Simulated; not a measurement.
# Ru: a trial structure relaxed

Aim: relax a trial structure of Ru and see where it ends.

Program: an electronic-structure code. Level of theory: DFT PBE, scalar-relativistic, plane waves, PAW. These are calculated values, not measurements.

## 1. The structure to begin with

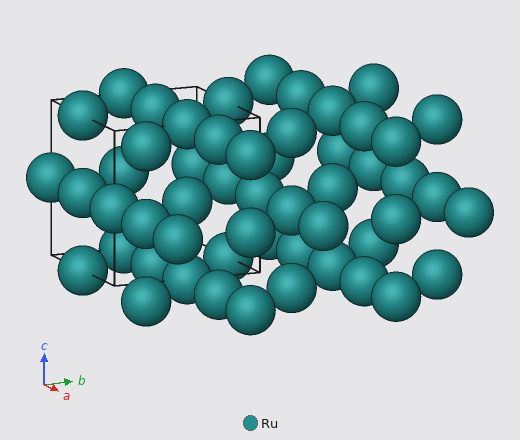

Start, viewed slightly off an axis; ruthenium teal. 2×2×1 cells are drawn. Atoms on the faces are drawn again on the opposite ones. The cell drawn here is the conventional one.

Structure file:

```
CELL_PARAMETERS angstrom
-2.48484 2.48484 2.48484
2.48484 -2.48484 2.48484
2.48484 2.48484 -2.48484
ATOMIC_POSITIONS crystal
Ru 0.00000 0.50000 0.50000
Ru 0.50000 0.00000 0.50000
Ru 0.50000 0.50000 0.00000
```

The cell is invented: random cell by space group and Wyckoff sites (Im-3m, No. 229). Lengths come from tabulated atomic sizes and are only a guess.

## 2. The guess as it stands, on a coarse mesh

File input.yaml:

```yaml
crystal:
  lattice:
    - [-2.48484252, 2.48484252, 2.48484252]
    - [2.48484252, -2.48484252, 2.48484252]
    - [2.48484252, 2.48484252, -2.48484252]
  atoms:
    - { symbol: Ru, position: [0.0, 0.5, 0.5] }
    - { symbol: Ru, position: [0.5, 0.0, 0.5] }
    - { symbol: Ru, position: [0.5, 0.5, 0.0] }
basis:
  ecutwfc: 420
kpoints:
  mp_grid: { grid: [6, 6, 6] }
hamiltonian:
  xc: pbe
scf:
  occupations: { method: gaussian, width: 0.1 }
  lower_state_search: "off"
output:
  forces: true
  stress: true
  eigenvalues: true
```

On the command line:

```bash
$ dft run input.yaml --threads 1 --pin off --max-ram 2560MiB --backend cpu --events-out ev --progress --plain --runs-dir out
```

The program printed, shortened:

```text
Warning: RAYON_NUM_THREADS=1 ignored (pool sized by the plan → 1); use --threads N
[...]
Pseudopotentials: kind: paw
Pseudopotential: Ru, paw, valence charge 16, recommended cutoff 420 eV (normal), Ru.paw
Functional definition: PBE
[...]
Crystal: 3 atoms, lattice volume = 61.370 Å³
Basis set: ecut = 420 eV, 1205 PW (Γ), exchange–correlation on 60×60×60 points (8 copies of the dense FFT grid, shifted against one another)
Bands: 29, of which v1, the nominal top of the filled ones, is band 24 counted from 1 (23 counted from 0)
Symmetry: 48 space group operations
Space group: Im-3m (ITA 229), of the structure as read, at distance tolerance 3.9e-5 Å
k-points: 16 of 216
[...]
SCF iter   1: F=—  HF=-17630.696721 eV  |F-HF|=—  |Δ(HF+E_count)|=         —  Δρ=1.63e-2  dr2=5.38e-2  ethr=1.77e-3  ⟨swp⟩=4.7  Hψ=1555  notcnv=0
[...]
SCF iter   7: F=-17630.688897 eV  HF=-17630.688897 eV  |F-HF|=4.28e-8  |Δ(HF+E_count)|=   4.77e-7  Δρ=8.60e-6  dr2=3.43e-8  ethr=2.08e-10  ⟨swp⟩=5.6  Hψ=1724  notcnv=0
[...]
SCF converged after 7 iterations
Free energy (F): -17630.688897 eV
[...]
E sigma→0 (E₀):  -17630.676606 eV
Entropy (-TS):   -0.024583 eV (-8.194 meV/atom)
Fermi energy:    14.113411 eV
[...]
--- Forces (eV/Å), atoms counted from 1 ---
  atom   1  Ru     0.00000000    -0.00000000    -0.00000000
  atom   2  Ru     0.00000000    -0.00000000     0.00000000
  atom   3  Ru     0.00000000    -0.00000000    -0.00000000
[...]
--- Stress (GPa, compression-positive) ---
      -15.826956       0.000000       0.000000
        0.000000     -15.826956      -0.000000
        0.000000      -0.000000     -15.826956
  P = ⅓ Tr σ = -15.8270 GPa (-158.270 kbar)
--- Band table (eV; the first three rows and the last of 16) ---
[...]
```

Run time: 2.5 s. Hardware: 1 thread of Arm Neoverse N1, shared host; peak memory 0.29 GiB.

The probe gives pressure -15.8 GPa, largest force 0.00 eV/Å, gap on this mesh none (metal). A guess like this is first relaxed loosely on the coarse mesh.

## 3. Coarse relaxation

Changes to input.yaml since step 2:

```diff
@@ -22 +22,6 @@
   eigenvalues: true
+relax:
+  adjacent_minimum: "off"
+  f_tol: 0.04
+  max_steps: 70
+  cell: { stress_tol: 0.4 }
```

On the command line:

```bash
$ dft run input.yaml --threads 1 --pin off --max-ram 2560MiB --backend cpu --events-out ev --progress --plain --runs-dir out
```

The program printed:

```text
Warning: RAYON_NUM_THREADS=1 ignored (pool sized by the plan → 1); use --threads N
Engine: dft, aarch64-unknown-linux-gnu
[... 3 set-up lines as earlier in the session ...]
  parameter kappa = 0.804
  parameter beta = 0.06672455060314922
  exchange = pbe_x(kappa = kappa, mu = beta*pi^2/3)
  correlation = pbe_c(beta = beta)
Crystal: 3 atoms, lattice volume = 61.370 Å³
Basis set: ecut = 420 eV, 1205 PW (Γ), exchange–correlation on 60×60×60 points (8 copies of the dense FFT grid, shifted against one another)
Bands: 29, of which v1, the nominal top of the filled ones, is band 24 counted from 1 (23 counted from 0)
[... 2 set-up lines as earlier in the session ...]
k-points: 16 of 216
Non-local potential: Ru, projectors of the file, l = 0: 3, l = 1: 2, l = 2: 2, l = 3: 1
PAW form: soft (Blöchl's): semilocal exchange-correlation on the pseudo side does not see the compensation charge
PAW one-centre angular grid: Ru, 590 points (default); XC on 64 Gauss nodes
Initial density: superposition of atomic densities (neutral atoms: chi_scale 0, normalization atom), corrected by the library's trained network
Initial wavefunctions: pseudopotential atomic-orbital guess
Functional: x = pbe(κ = 0.804, μ = 0.2195149727645171), c = pbe(β = 0.06672455060314922)
SCF iter   1: F=—  HF=-17630.696721 eV  |F-HF|=—  |Δ(HF+E_count)|=         —  Δρ=1.63e-2  dr2=5.38e-2  ethr=1.77e-3  ⟨swp⟩=4.7  Hψ=1555  notcnv=0
preconditioner: auto → Kerker (q_TF=auto, 2.619 Å⁻¹)  [metal: Δε(μ)=0.039 eV  Ē_g=3.515 eV  σ=0.100 eV  W_gap=0.21  n_scr=18 (ndim 8)  ℏωp=23.2 eV  f_vac=0.002  D(μ)=4.37/eV (n_scr^D=54)]
SCF iter   2: F=—  HF=-17630.692264 eV  |F-HF|=—  |Δ(HF+E_count)|=   4.46e-3  Δρ=8.37e-3  dr2=1.73e-2  ethr=1.12e-4  ⟨swp⟩=1.2  Hψ=621  notcnv=0
SCF iter   3: F=—  HF=-17630.689105 eV  |F-HF|=—  |Δ(HF+E_count)|=   3.16e-3  Δρ=9.16e-4  dr2=8.42e-4  ethr=3.61e-5  ⟨swp⟩=2.1  Hψ=571  notcnv=0
SCF iter   4: F=—  HF=-17630.688923 eV  |F-HF|=—  |Δ(HF+E_count)|=   1.82e-4  Δρ=3.63e-4  dr2=1.36e-4  ethr=1.75e-6  ⟨swp⟩=2.1  Hψ=569  notcnv=0
SCF iter   5: F=—  HF=-17630.688897 eV  |F-HF|=—  |Δ(HF+E_count)|=   2.62e-5  Δρ=1.13e-4  dr2=8.50e-6  ethr=2.84e-7  ⟨swp⟩=2.2  Hψ=633  notcnv=0
SCF iter   6: F=—  HF=-17630.688897 eV  |F-HF|=—  |Δ(HF+E_count)|=   1.66e-8  Δρ=3.09e-5  dr2=6.20e-7  ethr=1.77e-8  ⟨swp⟩=2.1  Hψ=774  notcnv=0
SCF iter   7: F=-17630.688897 eV  HF=-17630.688897 eV  |F-HF|=4.28e-8  |Δ(HF+E_count)|=   4.77e-7  Δρ=8.60e-6  dr2=3.43e-8  ethr=2.08e-10  ⟨swp⟩=5.6  Hψ=1724  notcnv=0
SCF 1 converged in 7 iterations: F = -17630.688897 eV  dr2 = 3.43e-8
relax step   1: F+E_penalty+E_count = -17630.68889743 eV  Δ(F+E_penalty+E_count) = +0.000e0 eV  max|allowed force component| = 2.477e-29 eV/Å  Δτ_max = 0.0000 Å  P = -15.827 GPa  Ω = 61.370 Å³  (7 SCF iters, dr2 threshold 1.00e-7 eV, accepted)
Crystal: 3 atoms, lattice volume = 52.825 Å³
Basis set: ecut = 420 eV, 1055 PW (Γ), exchange–correlation on 60×60×60 points (8 copies of the dense FFT grid, shifted against one another)
Initial density: handed on by an earlier stage of this run
Initial wavefunctions: those handed on with the density
iter 1 solved again at ethr=5.95e-5 eV; its pass at ethr=3.10e-3 eV (dr2=2.85e-2 eV) is discarded
SCF iter   1: F=—  HF=-17631.052507 eV  |F-HF|=—  |Δ(HF+E_count)|=         —  Δρ=8.44e-3  dr2=3.00e-2  ethr=5.95e-5  ⟨swp⟩=1.9  Hψ=2463  notcnv=0
preconditioner: auto → Kerker (q_TF=auto, 2.685 Å⁻¹)  [metal: Δε(μ)=0.055 eV  Ē_g=4.309 eV  σ=0.100 eV  W_gap=0.30  n_scr=18 (ndim 8)  ℏωp=25.0 eV  f_vac=0.000  D(μ)=4.51/eV (n_scr^D=54)]
SCF iter   2: F=—  HF=-17631.048165 eV  |F-HF|=—  |Δ(HF+E_count)|=   4.34e-3  Δρ=4.63e-3  dr2=7.96e-3  ethr=5.95e-5  ⟨swp⟩=2.1  Hψ=614  notcnv=0
SCF iter   3: F=—  HF=-17631.047631 eV  |F-HF|=—  |Δ(HF+E_count)|=   5.34e-4  Δρ=7.92e-4  dr2=2.42e-4  ethr=1.66e-5  ⟨swp⟩=2.1  Hψ=626  notcnv=0
SCF iter   4: F=—  HF=-17631.047641 eV  |F-HF|=—  |Δ(HF+E_count)|=   9.31e-6  Δρ=1.70e-4  dr2=1.25e-5  ethr=5.05e-7  ⟨swp⟩=2.2  Hψ=713  notcnv=0
SCF iter   5: F=—  HF=-17631.047644 eV  |F-HF|=—  |Δ(HF+E_count)|=   3.24e-6  Δρ=4.47e-5  dr2=1.11e-6  ethr=2.60e-8  ⟨swp⟩=1.9  Hψ=643  notcnv=0
SCF iter   6: F=-17631.047644 eV  HF=-17631.047644 eV  |F-HF|=1.41e-8  |Δ(HF+E_count)|=   1.36e-7  Δρ=1.56e-5  dr2=2.01e-7  ethr=6.25e-10  ⟨swp⟩=4.1  Hψ=1631  notcnv=0
SCF 2 converged in 6 iterations: F = -17631.047644 eV  dr2 = 2.01e-7
relax step   2: F+E_penalty+E_count = -17631.04764397 eV  Δ(F+E_penalty+E_count) = -3.587e-1 eV  max|allowed force component| = 2.879e-29 eV/Å  Δτ_max = 0.0000 Å  P = +5.778 GPa  Ω = 52.825 Å³  energy of the carried Pulay correction = +3.064e-3 eV  (6 SCF iters, dr2 threshold 3.00e-7 eV, accepted)
Crystal: 3 atoms, lattice volume = 54.868 Å³
Basis set: ecut = 420 eV, 1061 PW (Γ), exchange–correlation on 60×60×60 points (8 copies of the dense FFT grid, shifted against one another)
iter 1 solved again at ethr=2.91e-6 eV; its pass at ethr=3.10e-3 eV (dr2=1.40e-3 eV) is discarded
SCF iter   1: F=—  HF=-17631.073742 eV  |F-HF|=—  |Δ(HF+E_count)|=         —  Δρ=1.97e-3  dr2=1.53e-3  ethr=2.91e-6  ⟨swp⟩=2.5  Hψ=2507  notcnv=0
preconditioner: auto → Kerker (q_TF=auto, 2.668 Å⁻¹)  [metal: Δε(μ)=0.040 eV  Ē_g=4.083 eV  σ=0.100 eV  W_gap=0.22  n_scr=18 (ndim 8)  ℏωp=24.6 eV  f_vac=0.000  D(μ)=4.77/eV (n_scr^D=54)]
SCF iter   2: F=—  HF=-17631.073622 eV  |F-HF|=—  |Δ(HF+E_count)|=   1.19e-4  Δρ=1.12e-3  dr2=4.47e-4  ethr=2.91e-6  ⟨swp⟩=1.7  Hψ=564  notcnv=0
SCF iter   3: F=—  HF=-17631.073632 eV  |F-HF|=—  |Δ(HF+E_count)|=   9.62e-6  Δρ=1.75e-4  dr2=1.43e-5  ethr=9.32e-7  ⟨swp⟩=2.1  Hψ=594  notcnv=0
SCF iter   4: F=—  HF=-17631.073630 eV  |F-HF|=—  |Δ(HF+E_count)|=   1.70e-6  Δρ=4.59e-5  dr2=8.36e-7  ethr=2.99e-8  ⟨swp⟩=2.5  Hψ=673  notcnv=0
iter 5 did not close the SCF: its close was put off for the readings that it lacked (scf_convergence_deferred on its scf_iter line)
SCF iter   5: F=-17631.073631 eV  HF=-17631.073631 eV  |F-HF|=1.12e-8  |Δ(HF+E_count)|=   2.84e-7  Δρ=1.32e-5  dr2=9.23e-8  ethr=1.74e-9  ⟨swp⟩=2.0  Hψ=670  notcnv=0
SCF iter   6: F=-17631.073631 eV  HF=-17631.073631 eV  |F-HF|=1.75e-9  |Δ(HF+E_count)|=   1.64e-8  Δρ=4.43e-6  dr2=1.59e-8  ethr=1.92e-10  ⟨swp⟩=2.1  Hψ=1393  notcnv=0
SCF 3 converged in 6 iterations: F = -17631.073631 eV  dr2 = 1.59e-8
relax step   3: F+E_penalty+E_count = -17631.07363052 eV  Δ(F+E_penalty+E_count) = -2.599e-2 eV  max|allowed force component| = 1.366e-28 eV/Å  Δτ_max = 0.0000 Å  P = -1.321 GPa  Ω = 54.868 Å³  energy of the carried Pulay correction = +2.291e-3 eV  (6 SCF iters, dr2 threshold 3.00e-7 eV, accepted)
Crystal: 3 atoms, lattice volume = 54.476 Å³
iter 1 solved again at ethr=7.15e-8 eV; its pass at ethr=3.10e-3 eV (dr2=3.43e-5 eV) is discarded
SCF iter   1: F=—  HF=-17631.075506 eV  |F-HF|=—  |Δ(HF+E_count)|=         —  Δρ=3.86e-4  dr2=6.19e-5  ethr=7.15e-8  ⟨swp⟩=3.1  Hψ=2424  notcnv=0
preconditioner: auto → Kerker (q_TF=auto, 2.671 Å⁻¹)  [metal: Δε(μ)=0.043 eV  Ē_g=4.125 eV  σ=0.100 eV  W_gap=0.24  n_scr=18 (ndim 8)  ℏωp=24.6 eV  f_vac=0.000  D(μ)=4.74/eV (n_scr^D=54)]
SCF iter   2: F=—  HF=-17631.075497 eV  |F-HF|=—  |Δ(HF+E_count)|=   9.65e-6  Δρ=2.17e-4  dr2=1.77e-5  ethr=7.15e-8  ⟨swp⟩=2.3  Hψ=606  notcnv=0
SCF iter   3: F=—  HF=-17631.075496 eV  |F-HF|=—  |Δ(HF+E_count)|=   1.84e-7  Δρ=3.49e-5  dr2=4.97e-7  ethr=3.69e-8  ⟨swp⟩=2.0  Hψ=607  notcnv=0
iter 4 did not close the SCF: its close was put off for the readings that it lacked (scf_convergence_deferred on its scf_iter line)
SCF iter   4: F=-17631.075496 eV  HF=-17631.075496 eV  |F-HF|=8.47e-9  |Δ(HF+E_count)|=   7.20e-8  Δρ=8.04e-6  dr2=2.61e-8  ethr=1.03e-9  ⟨swp⟩=2.1  Hψ=737  notcnv=0
iter 5 did not close the SCF: its close was put off for the readings that it lacked (scf_convergence_deferred on its scf_iter line)
SCF iter   5: F=-17631.075496 eV  HF=-17631.075496 eV  |F-HF|=3.20e-10  |Δ(HF+E_count)|=   9.46e-9  Δρ=2.08e-6  dr2=2.29e-9  ethr=5.43e-11  ⟨swp⟩=2.2  Hψ=677  notcnv=0
SCF iter   6: F=-17631.075496 eV  HF=-17631.075496 eV  |F-HF|=2.91e-11  |Δ(HF+E_count)|=  4.26e-10  Δρ=7.14e-7  dr2=4.26e-10  ethr=4.77e-12  ⟨swp⟩=1.5  Hψ=1141  notcnv=0
SCF 4 converged in 6 iterations: F = -17631.075496 eV  dr2 = 4.26e-10
relax step   4: F+E_penalty+E_count = -17631.07549647 eV  Δ(F+E_penalty+E_count) = -1.866e-3 eV  max|allowed force component| = 3.098e-29 eV/Å  Δτ_max = 0.0000 Å  P = -0.077 GPa  Ω = 54.476 Å³  energy of the carried Pulay correction = +2.437e-3 eV  (6 SCF iters, dr2 threshold 3.00e-7 eV, accepted)
Initial wavefunctions: pseudopotential atomic-orbital guess (no wavefunctions were taken with the density)
iter 1 solved again at ethr=2.60e-7 eV; its pass at ethr=3.10e-3 eV (dr2=1.25e-4 eV) is discarded
SCF iter   1: F=—  HF=-17631.071907 eV  |F-HF|=—  |Δ(HF+E_count)|=         —  Δρ=4.11e-4  dr2=1.49e-5  ethr=2.60e-7  ⟨swp⟩=3.0  Hψ=2879  notcnv=0
SCF iter   2: F=—  HF=-17631.071908 eV  |F-HF|=—  |Δ(HF+E_count)|=   6.03e-7  Δρ=2.11e-4  dr2=3.52e-6  ethr=3.10e-8  ⟨swp⟩=2.0  Hψ=833  notcnv=0
SCF iter   3: F=—  HF=-17631.071908 eV  |F-HF|=—  |Δ(HF+E_count)|=   4.80e-8  Δρ=1.80e-5  dr2=3.62e-8  ethr=7.33e-9  ⟨swp⟩=2.1  Hψ=796  notcnv=0
iter 4 did not close the SCF: its close was put off for the readings that it lacked (scf_convergence_deferred on its scf_iter line)
SCF iter   4: F=-17631.071908 eV  HF=-17631.071908 eV  |F-HF|=2.07e-10  |Δ(HF+E_count)|=   2.79e-8  Δρ=9.90e-7  dr2=2.73e-10  ethr=7.55e-11  ⟨swp⟩=2.1  Hψ=693  notcnv=0
iter 5 did not close the SCF: its close was put off for the readings that it lacked (scf_convergence_deferred on its scf_iter line)
SCF iter   5: F=-17631.071908 eV  HF=-17631.071908 eV  |F-HF|=0.00e0  |Δ(HF+E_count)|=  2.04e-10  Δρ=2.78e-7  dr2=4.05e-11  ethr=1.00e-12  ⟨swp⟩=2.1  Hψ=700  notcnv=0
SCF iter   6: F=-17631.071908 eV  HF=-17631.071908 eV  |F-HF|=3.64e-12  |Δ(HF+E_count)|=  1.09e-11  Δρ=8.41e-8  dr2=6.97e-12  ethr=1.00e-12  ⟨swp⟩=2.0  Hψ=1334  notcnv=0
SCF 5 converged in 6 iterations: F = -17631.071908 eV  dr2 = 6.97e-12
relax step   5: F+E_penalty+E_count = -17631.07190782 eV  Δ(F+E_penalty+E_count) = +3.589e-3 eV  max|allowed force component| = 2.956e-29 eV/Å  Δτ_max = 0.0000 Å  P = -0.030 GPa  Ω = 54.476 Å³  stress off target by 3.05e-2 GPa  SCF on the basis re-selected at this cell (its energy is not comparable with the rows above)  (6 SCF iters)
basis re-selected at this cell: Δ(F+E_penalty+E_count) = +3.589e-3 eV, ΔP = +0.046 GPa vs the last step (what re-selecting the basis moved, of the pressure what is left beyond the Pulay correction that the steps carried, after the strain that the cell walked since its last selection, with what the two solves' SCF thresholds leave and, on support functions, any second-order correction that the steps lacked; it is no measure of the basis error at this ecutwfc). This SCF's stress stands 3.05e-2 GPa from its target on what of the cell is left free (relax.cell.stress_tol is 4.00e-1 GPa) and its largest allowed force component is 2.96e-29 eV/Å (relax.f_tol is 4.00e-2 eV/Å): within both
SCF converged after 6 iterations
Free energy (F): -17631.071908 eV
Harris-Foulkes:  -17631.071908 eV  (|F-HF|=3.64e-12)
Internal energy: -17631.048201 eV  (E = F + TS)
E sigma→0 (E₀):  -17631.060054 eV
Entropy (-TS):   -0.023707 eV (-7.902 meV/atom)
Fermi energy:    16.601172 eV
--- Per-component energies (eV) ---
  E_band       = -480.210125
  E_kinetic    = 1544.247908
  E_local      = -5271.774395  (includes V_loc(G=0)·N_el)
  E_nonlocal   = 1037.847621
  E_hartree    = 1795.563206
  E_xc         = -566.911193
  E_vxc        = -711.121287  (∫ρ·V_xc dr)
  E_paw        = -10385.863507  (= ΣΔE_a)
  E_vpaw       = -670.535917  (= ΣTr[D̂ρ^β])
  E_aug_tail   = -0.000576  (compensation charges beyond the density's cutoff)
  E_ewald      = -5784.157265
  E_smearing   = -0.023707  (= −TS)
  E_closure    = 0.000000  (closes the sum)
  Σ components = -17631.071908   (vs F -17631.071908, Δ=0.00e0)
--- Forces (eV/Å), atoms counted from 1 ---
  atom   1  Ru     0.00000000    -0.00000000     0.00000000
  atom   2  Ru     0.00000000    -0.00000000    -0.00000000
  atom   3  Ru     0.00000000    -0.00000000     0.00000000
  max |Σ_I F_I| component: 8.87e-29 eV/Å
--- Stress (GPa, compression-positive) ---
       -0.030463      -0.000000      -0.000000
        0.000000      -0.030463      -0.000000
        0.000000       0.000000      -0.030463
  P = ⅓ Tr σ = -0.0305 GPa (-0.305 kbar)
--- Band table (eV; the first three rows and the last of 16) ---
  k-point 0: bands = ["-56.4566", "-56.1123", "-56.1123", "-27.1836", "-27.1836", "-27.1836", "-25.9796", "-25.9796", "-25.9796", "-25.6020", "-25.6020", "-25.6020", "10.1122", "11.0022", "11.0022", "11.0022", "11.1809", "11.1809", "13.4270", "16.5758", "16.5758", "16.5758", "17.5008", "17.5008", "18.0306", "18.0306", "18.0306", "21.1384", "24.1038"]
  k-point 1: bands = ["-56.4363", "-56.1329", "-56.1130", "-27.1851", "-27.0883", "-27.0842", "-25.9961", "-25.9838", "-25.9732", "-25.7061", "-25.7008", "-25.6088", "10.5387", "11.1766", "11.3202", "11.3230", "11.3707", "11.5773", "13.5991", "16.1398", "16.2808", "16.2920", "17.1317", "17.1881", "17.5007", "17.7994", "17.8106", "19.7590", "22.2475"]
  k-point 2: bands = ["-56.3836", "-56.1861", "-56.1145", "-27.1882", "-26.8235", "-26.8107", "-26.1054", "-26.0837", "-25.9598", "-25.9118", "-25.8814", "-25.6231", "11.1719", "11.5965", "12.0741", "12.2160", "12.4009", "12.7128", "14.1027", "15.2137", "15.2847", "15.6083", "16.1931", "16.3380", "16.4395", "17.4568", "17.6310", "18.1073", "19.0887"]
  k-point 15: bands = ["-56.3375", "-56.3375", "-56.0055", "-27.2133", "-27.2133", "-27.2133", "-25.9332", "-25.9332", "-25.9332", "-25.6283", "-25.6283", "-25.6283", "11.1745", "11.7402", "11.7402", "12.3137", "12.3137", "12.3137", "13.3450", "15.9379", "15.9379", "15.9379", "17.4899", "17.4899", "17.4899", "17.7717", "17.7717", "18.0764", "18.0764"]
--- Relaxed structure (4 steps of the walk, 4 accepted, 1 SCFs on fresh bases) ---
  F+E_penalty+E_count = -17631.07190782 eV   max|allowed force component| = 2.956e-29 eV/Å   (the final SCF, on the basis selected at the relaxed cell)
  cell:  # Å, volume = 54.4757 Å³
    - [-2.3880731909854704, 2.3880731909854704, 2.3880731909854704]
    - [2.3880731909854704, -2.3880731909854704, 2.3880731909854704]
    - [2.3880731909854704, 2.3880731909854704, -2.3880731909854704]
  atoms:
    - { symbol: Ru, position: [1.5562356931124172e-34, 0.5, 0.5] }
    - { symbol: Ru, position: [0.5, 1.1642805341884676e-35, 0.5] }
    - { symbol: Ru, position: [0.5, 0.5, -3.3644125979737616e-34] }
```

It took 13 s on 1 thread of Arm Neoverse N1, shared host; peak memory 0.31 GiB.

Step by step:

| step | energy from step 1 (eV/cell) | largest force component (eV/Å) | pressure (GPa) | volume (Å³) |
| --- | --- | --- | --- | --- |
| 1 | 0.0000 | 0.0000 | -15.83 | 61.37 |
| 2 | -0.3587 | 0.0000 | 5.78 | 52.83 |
| 3 | -0.3847 | 0.0000 | -1.32 | 54.87 |
| 4 | -0.3866 | 0.0000 | -0.08 | 54.48 |
| 5 | -0.3830 | 0.0000 | -0.03 | 54.48 |

Step 1 is the start. Step 5 repeats the geometry before it on a plane-wave basis chosen anew for that cell, so its energy need not be comparable with the rows above.

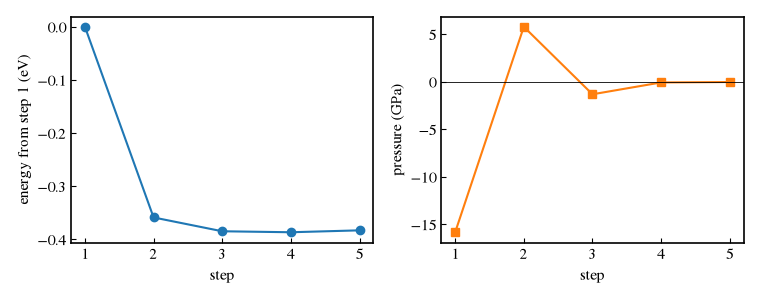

Energy and pressure along the relaxation.

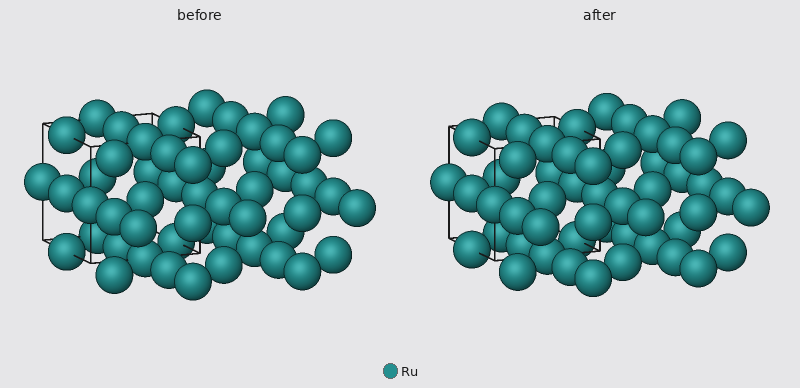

Before and after, at one scale.

Lengths and angles in the start's conventional setting:

|  | before | after | change |
| --- | --- | --- | --- |
| a (Å) | 4.970 | 4.776 | -3.9 % |
| b (Å) | 4.970 | 4.776 | -3.9 % |
| c (Å) | 4.970 | 4.776 | -3.9 % |
| volume (Å³/atom) | 20.46 | 18.16 | -11.2 % |
| shortest distance (Å) | 2.485 | 2.388 | -3.9 % |
| space group (0.01 Å) | Im-3m | Im-3m | same |

The run keeps the 48 symmetry operations of the start, so it could not have lowered the symmetry.

(Part 1 of 2 ends here.)
